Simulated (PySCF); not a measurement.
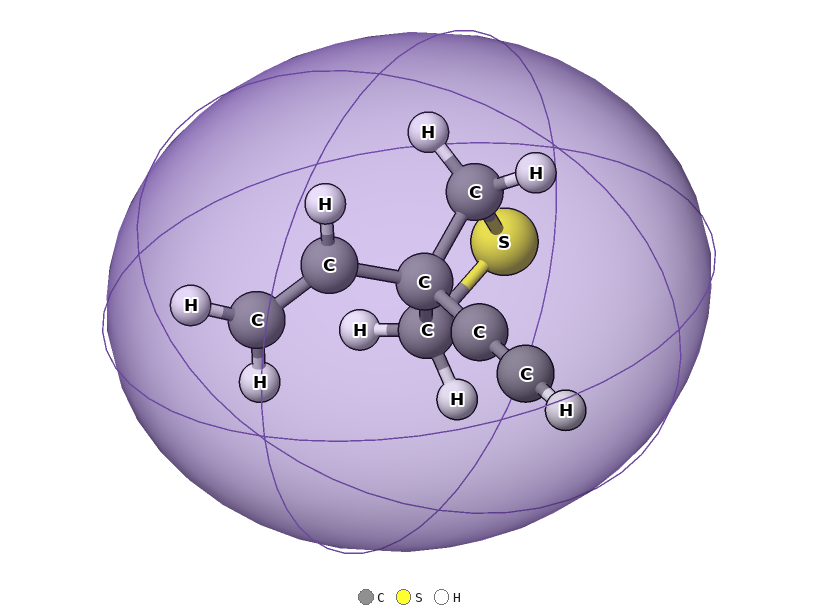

The ellipsoid shows the static dipole polarisability: its half-axes are proportional to the principal values. The geometry was computed by an optimisation with GFN2-xTB. No frequency run is at hand to confirm it as a minimum. Computed with PBE0/def2-SVPD (PySCF 2.14.0).

How large and how anisotropic is the polarisability?

Principal values 83.0, 102.7, 104.8 bohr³; mean 96.8 bohr³ (14.35 Å³); anisotropy 20.9 bohr³, so the longest axis is 1.26 times the shortest.

Run time: the TDDFT PBE0/def2-SVPD run behind this (16 atoms in its input) took 1.9 min of wall time on one thread (processor not recorded).
